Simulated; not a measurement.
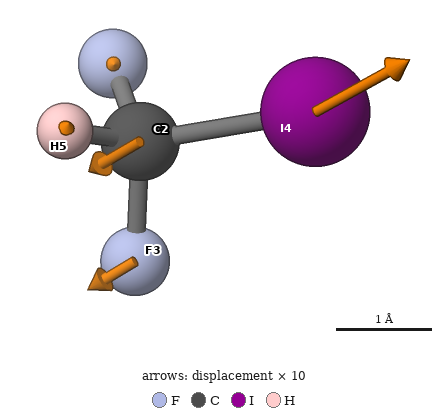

A relaxation of CHF$_{2}$I (coarse preliminary run). The starting structure is drawn; orange arrows show the displacements, magnified 10 times. The two geometries are superimposed by the best rigid fit.

The picture is a ball-and-stick view, seen at a tilt.

The start comes from a force field.

These are results of RKS PBE-D4/def2-SVP, not measurements. Set-up: force threshold 0.03 eV/Å; at most 200 steps.

**Atoms of which element are displaced furthest, and by how much?**

Iodine: up to 0.13 Å, against 0.09 Å for carbon.

**What did the optimiser do to the structure, and how much energy did it gain?**

The atom that moves furthest after the best rigid fit is the I atom (0.13 Å). Largest moves by element: I 0.13 Å, C 0.09 Å, F 0.06 Å, H 0.02 Å. Among the contacts that change: C–I 2.010 → 2.213 Å, C–F 1.389 → 1.340 Å, C–H 1.094 → 1.111 Å, C–F 1.354 → 1.339 Å. Among the angles between lasting bonds that change: I–C–H 113.4° → 106.4°, F–C–F 105.0° → 109.6°, F–C–I 112.7° → 109.6°. Over 5 geometry steps the energy falls by 0.315 eV. The largest force component goes from 2.7 to 0.024 eV/Å. The run took roughly 9 core-seconds on a shared host.
